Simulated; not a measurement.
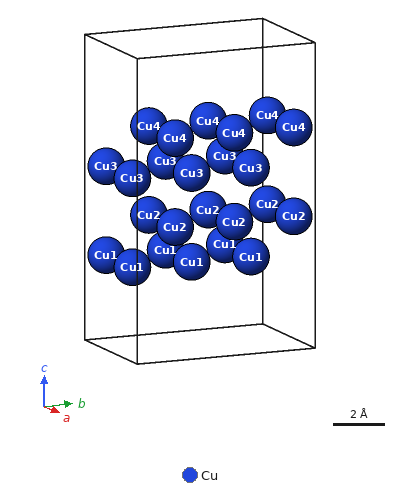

*The structure (spheres-only view of the 2 × 3 repeat of the cell, with the vacuum cut short, seen slightly off an axis; atoms are numbered from 1 in the order of the input).*

**Single-point calculation, with input and output: Cu**

- system: Cu (slab, 4 atoms in the cell)
- method: DFT, PBE, norm-conserving pseudopotentials, the program's default files, scalar-relativistic, no spin polarisation

It belongs to a series of runs on one base structure; here: norm-conserving files. Figures and captions count atoms from 1; the log counts them from 0 in places.

### Input file
```yaml
crystal:
  lattice:
    - [2.5665139637, 0.0, 0.0]
    - [0.0, 2.5665139637, 0.0]
    - [0.0, 0.0, 21.4444]
  atoms:
    - { symbol: Cu, position: [0.25, 0.25, 0.3750743292] }
    - { symbol: Cu, position: [0.75, 0.75, 0.4572841423] }
    - { symbol: Cu, position: [0.25, 0.25, 0.5427157821] }
    - { symbol: Cu, position: [0.75, 0.75, 0.624925746] }
kpoints:
  mp_grid: { grid: [14, 14, 1] }
scf:
  occupations: { method: fermi_dirac, width: 0.1 }
hamiltonian:
  xc: pbe
  pseudopotentials: { kind: nc }
output:
  forces: true
  stress: true
  eigenvalues: true
efield:
  axis: 3
  amplitude: 0
  dipole_correction: true
```

Machine: 1 thread of Intel Xeon @ 2.90GHz (Ice Lake), 64 GiB of memory available, shared host.

Launch command:
```bash
dft run input.yaml --threads 1 --pin off --max-ram 3584MiB --backend cpu --events-out ev --progress --plain --runs-dir out
```

### Output
```
Engine: dft, x86_64-unknown-linux-gnu
Pseudopotentials: kind: nc
Pseudopotential: Cu, nc, valence charge 19, recommended cutoff 1251.723767 eV (normal), Cu.nc.paw
Functional definition: PBE
  parameter kappa = 0.804
  parameter beta = 0.06672455060314922
  exchange = pbe_x(kappa = kappa, mu = beta*pi^2/3)
  correlation = pbe_c(beta = beta)
Crystal: 4 atoms, lattice volume = 141.254 Å³
Basis set: ecut = 1251.723767 eV, 14371 PW (Γ), exchange–correlation on 60×60×500 points (8 copies of the dense FFT grid, shifted against one another)
Bands: 46, of which v1, the nominal top of the filled ones, is band 38 counted from 1 (37 counted from 0)
Symmetry: 8 space group operations
k-points: 36 of 196
Non-local potential: Cu, projectors of the file, l = 0: 2, l = 1: 2, l = 2: 2, l = 3: 1
Initial density: superposition of atomic densities (neutral atoms: chi_scale 0, normalization atom)
Initial wavefunctions: pseudopotential atomic-orbital guess
Functional: x = pbe(κ = 0.804, μ = 0.2195149727645171), c = pbe(β = 0.06672455060314922)
SCF iter   1: F=—  HF=-20656.112276 eV  |F-HF|=—  |Δ(HF+E_count)|=         —  Δρ=1.09e-1  dr2=1.18e1  ethr=3.10e-3  p=-0.000 e·Å  D=-2.41e-13 V/Å  ΔV_dip=0.00 eV  dr2_dipole=3.06e-7  V_vac-E_F(+/−)=4.43/4.43 eV  ⟨swp⟩=8.9  Hψ=7418  notcnv=0  defer=2
efield: sawtooth ramp at fractional position 0.9500 (placed from the atoms, in the widest stretch of the axis that holds none; the zero of the levels goes with the place), width 0.1000; the density the first Hamiltonian is built on has a dipole p = -0.000 e·Å; the dipole correction subtracts the counter field D = -2.41e-13 V/Å, which shifts the + side's vacuum level by +0.00 eV against the − side's; the planar-averaged density in the ramp window peaks in size at 7.0e-8 e/Å³
preconditioner: auto → LDOS  [metal: Δε(μ)=0.030 eV  Ē_g=7.492 eV  σ=0.100 eV  W_gap=0.07  n_scr=20 (ndim 8)  ℏωp=20.7 eV  f_vac=0.610  D(μ)=2.05/eV (n_scr^D=10)  β→1.0]
SCF iter   2: F=—  HF=-20653.690360 eV  |F-HF|=—  |Δ(HF+E_count)|=    2.42e0  Δρ=4.08e-2  dr2=1.38e0  ethr=3.10e-3  p=-0.000 e·Å  D=-5.53e-6 V/Å  ΔV_dip=0.00 eV  dr2_dipole=2.98e-7  V_vac-E_F(+/−)=4.59/4.59 eV  ⟨swp⟩=3.1  Hψ=4254  notcnv=0  defer=65
SCF iter   3: F=—  HF=-20653.365049 eV  |F-HF|=—  |Δ(HF+E_count)|=   3.25e-1  Δρ=2.33e-3  dr2=5.67e-3  ethr=1.82e-3  p=0.000 e·Å  D=2.83e-6 V/Å  ΔV_dip=-0.00 eV  dr2_dipole=2.97e-8  V_vac-E_F(+/−)=4.66/4.66 eV  ⟨swp⟩=2.6  Hψ=3049  notcnv=0  defer=75
SCF iter   4: F=—  HF=-20653.366400 eV  |F-HF|=—  |Δ(HF+E_count)|=   1.35e-3  Δρ=7.83e-4  dr2=6.24e-4  ethr=7.47e-6  p=0.000 e·Å  D=1.97e-6 V/Å  ΔV_dip=-0.00 eV  dr2_dipole=2.18e-10  V_vac-E_F(+/−)=4.56/4.56 eV  ⟨swp⟩=3.2  Hψ=3750  notcnv=0  defer=74
SCF iter   5: F=—  HF=-20653.366295 eV  |F-HF|=—  |Δ(HF+E_count)|=   1.05e-4  Δρ=2.90e-4  dr2=8.60e-5  ethr=8.21e-7  p=0.000 e·Å  D=9.60e-7 V/Å  ΔV_dip=-0.00 eV  dr2_dipole=3.40e-11  V_vac-E_F(+/−)=4.55/4.55 eV  ⟨swp⟩=2.1  Hψ=2472  notcnv=0  defer=74
SCF iter   6: F=—  HF=-20653.365735 eV  |F-HF|=—  |Δ(HF+E_count)|=   5.59e-4  Δρ=6.80e-5  dr2=4.61e-6  ethr=1.13e-7  p=0.000 e·Å  D=1.88e-7 V/Å  ΔV_dip=-0.00 eV  dr2_dipole=1.64e-13  V_vac-E_F(+/−)=4.54/4.54 eV  ⟨swp⟩=2.0  Hψ=2449  notcnv=0  defer=74
SCF iter   7: F=-20653.365735 eV  HF=-20653.365735 eV  |F-HF|=4.76e-8  |Δ(HF+E_count)|=   2.13e-7  Δρ=7.59e-6  dr2=5.84e-8  ethr=1.32e-10  p=-0.000 e·Å  D=-2.22e-8 V/Å  ΔV_dip=0.00 eV  dr2_dipole=2.56e-12  V_vac-E_F(+/−)=4.54/4.54 eV  ⟨swp⟩=13.4  Hψ=9962  notcnv=0
SCF 1 converged in 7 iterations: F = -20653.365735 eV  dr2 = 5.84e-8
```

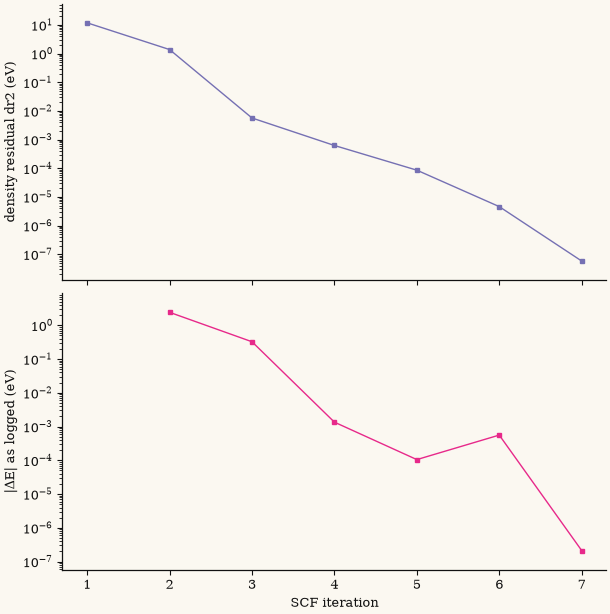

*Convergence of the self-consistent field: density residual dr2 and size of the energy change against the SCF iteration.*

The residual falls at every step.

```
SCF converged after 7 iterations
Free energy (F): -20653.365735 eV
Harris-Foulkes:  -20653.365735 eV  (|F-HF|=4.76e-8)
Internal energy: -20653.316918 eV  (E = F + TS)
E sigma→0 (E₀):  -20653.341326 eV
Entropy (-TS):   -0.048818 eV (-12.204 meV/atom)
Fermi energy:    2.832475 eV
Dipole field:    D = 0.000003 V/Å  (p = 0.000002 e·Å, saw-weighted, corrected)
Work function:   Φ+ = 4.5415 eV   Φ− = 4.5416 eV
Levels:          The Fermi level and band energies are counted from a zero that moves with the ramp; work functions are not
--- Per-component energies (eV) ---
  E_band       = -2479.537589
  E_kinetic    = 9493.160486
  E_local      = -145704.608342  (includes V_loc(G=0)·N_el)
  E_nonlocal   = -3662.726535
  E_hartree    = 70010.061240
  E_xc         = -2539.365969
  E_vxc        = -2625.431993  (∫ρ·V_xc dr)
  E_efield     = 0.000000  (sawtooth field / dipole correction)
  E_vefield    = 0.000000  (∫n·V_field dr)
  E_ewald      = 51750.162202
  E_smearing   = -0.048818  (= −TS)
  E_closure    = 0.000000  (closes the sum)
  Σ components = -20653.365735   (vs F -20653.365735, Δ=0.00e0)
--- Forces (eV/Å), atoms counted from 1 ---
  atom   1  Cu     0.00000000     0.00000000    -0.00580051
  atom   2  Cu     0.00000000     0.00000000     0.00911389
  atom   3  Cu     0.00000000     0.00000000    -0.00910104
  atom   4  Cu    -0.00000000     0.00000000     0.00578759
  max |Σ_I F_I| component: 7.97e-8 eV/Å
--- Stress (GPa, compression-positive) ---
       -1.321290       0.000000       0.000000
        0.000000      -1.321290       0.000000
        0.000000       0.000000       0.015731
  P = ⅓ Tr σ = -0.8756 GPa (-8.756 kbar)
--- Band table (eV; the first three rows and the last of 36) ---
  k-point 0: bands = ["-109.7604", "-109.7522", "-109.3175", "-109.3175", "-67.1578", "-67.1126", "-67.1126", "-67.1114", "-67.0943", "-67.0943", "-66.6853", "-66.6853", "-66.6853", "-66.6853", "-66.6603", "-66.6601", "-5.9501", "-4.3071", "-2.2815", "-1.8685", "-1.3880", "-0.9248", "-0.3282", "-0.1248", "0.0123", "0.0123", "0.4822", "0.4989", "0.4989", "0.5715", "0.7462", "0.7675", "0.9731", "1.1393", "1.1393", "1.3570", "1.3895", "1.3960", "1.3960", "2.4378", "4.0539", "7.1975", "7.2466", "8.4498", "9.3175", "11.2420"]
  k-point 1: bands = ["-109.7600", "-109.7521", "-109.3173", "-109.3173", "-67.1572", "-67.1182", "-67.1122", "-67.1086", "-67.0969", "-67.0943", "-66.6879", "-66.6879", "-66.6851", "-66.6851", "-66.6601", "-66.6599", "-5.8295", "-4.1954", "-2.1906", "-1.8034", "-1.3570", "-0.9034", "-0.3269", "-0.0978", "0.0055", "0.0235", "0.2494", "0.4632", "0.5838", "0.6719", "0.7555", "0.8433", "0.8898", "1.0242", "1.1957", "1.2884", "1.3028", "1.3596", "1.4226", "2.6454", "4.2956", "7.3186", "7.3584", "8.5717", "9.4231", "11.3597"]
  k-point 2: bands = ["-109.7591", "-109.7518", "-109.3167", "-109.3167", "-67.1558", "-67.1273", "-67.1109", "-67.1075", "-67.1042", "-67.0943", "-66.6953", "-66.6952", "-66.6846", "-66.6845", "-66.6595", "-66.6594", "-5.4729", "-3.8715", "-1.9478", "-1.6261", "-1.2662", "-0.8304", "-0.3285", "-0.0290", "0.0054", "0.0459", "0.0525", "0.3753", "0.5643", "0.7287", "0.7444", "0.7606", "0.8500", "0.8678", "1.2280", "1.2473", "1.2850", "1.3004", "1.4293", "3.1358", "4.9127", "7.6811", "7.6929", "8.9368", "9.7388", "11.7126"]
  k-point 35: bands = ["-109.7475", "-109.7475", "-109.3088", "-109.3088", "-67.1662", "-67.1662", "-67.1391", "-67.1391", "-67.1235", "-67.1235", "-66.7339", "-66.7339", "-66.7338", "-66.7338", "-66.6526", "-66.6526", "-1.7472", "-1.7472", "-1.3412", "-1.3412", "-0.9936", "-0.9936", "-0.7196", "-0.7196", "0.2954", "0.2954", "0.9340", "0.9340", "1.1444", "1.1444", "1.2552", "1.2552", "1.3483", "1.3483", "1.7251", "1.7251", "5.2101", "5.2101", "7.4160", "7.4160", "10.1186", "10.1186", "10.3738", "10.3738", "11.0615", "11.0615"]
```

### Key numbers

- outcome: converged
- electrons treated: 76
- free energy: −20653.3657 eV
- Fermi energy: 2.832 eV
- largest force (length of the vector): 0.009 eV/Å
- wall time: 61 s
- peak memory: 0.94 GiB
